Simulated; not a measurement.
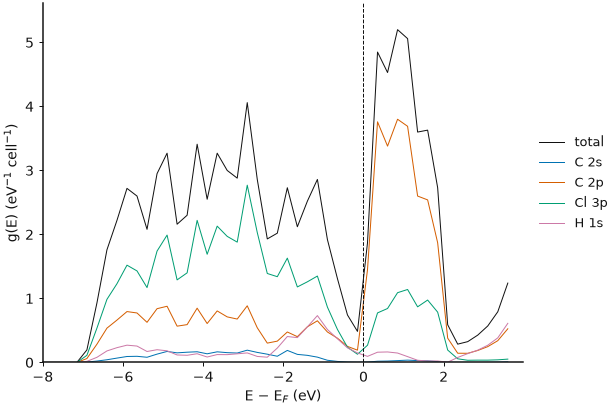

Density of states. Energies are counted from the Fermi level. The partial curves are projected on Löwdin-orthogonalised atomic shells.

Structure: HCCl, space group P1, 6 atoms in the cell.

Computed with an electronic-structure code: DFT with a composed functional (r2SCAN exchange, PBEsol correlation), PAW plane waves, no spin polarisation, 5×5×3 k mesh, 500 eV cutoff, Gaussian smearing of 0.09 eV.

**What is the density of states at the Fermi level?**

It is a metal. The density of states at the Fermi level isn't well fixed here: it changes fast, and within 0.3 eV it runs from 0.48 to 4.3 per eV and cell.

**Where is the tallest peak in the window, and which states make it?**

The tallest peak in the window is at 0.8 eV; by projected weight it is C 2p (75 %) and Cl 3p (20 %).

The structure was built from a prototype or by substitution, so it need not be a known phase. The atoms aren't at rest in this cell (largest force 2.5 eV/Å), so the relaxed material can differ. The cell is at −7 GPa in this functional.

Timing: the run behind this (6 atoms in its input) needed 54 s of wall time on one thread (processor not recorded). The program was a development build.
